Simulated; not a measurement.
# The band structure of YCl₃ monolayer in an electric field

YCl₃ monolayer, a = 6.861 Å in the plane. Computed with PBE (a plane-wave cutoff of 420 eV and 6 × 6 × 1 k-points). The field stands at right angles to the layer. Each panel has its zero at its own valence-band top.

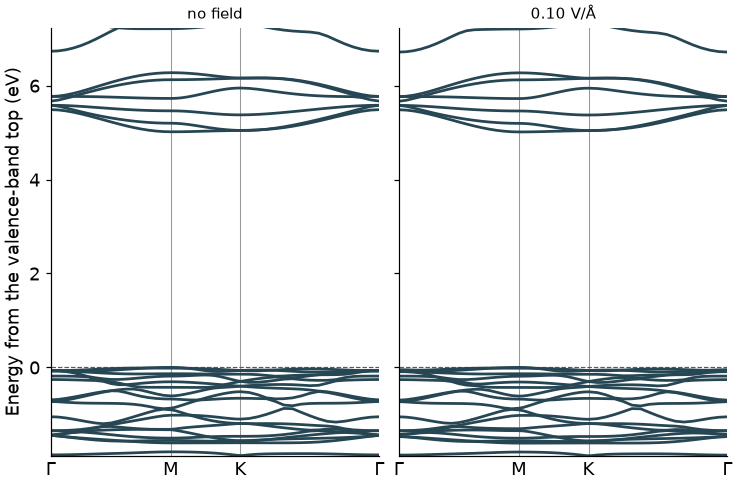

| field | gap on the path (eV) | smallest vertical gap (eV) | valence top | conduction bottom |
| --- | --- | --- | --- | --- |
| no field | 5.02 | 5.02 | M | M |
| 0.10 V/Å | 5.01 | 5.01 | M | M |

The gap on this path changes by less than 0.01 eV. Gaps from PBE tend to fall short of measured ones, often by a third or more.

Measured cost of the runs behind these results (PBE-D3(BJ), YCl3, 8 atoms, k-mesh 6×6×1, cutoff 420 eV), all on 2 threads of Intel Xeon 6975P-C (Granite Rapids), shared host:

| run | wall time |
| --- | --- |
| SCF, bands and DOS | 18 s |
| SCF and bands | 19 s |
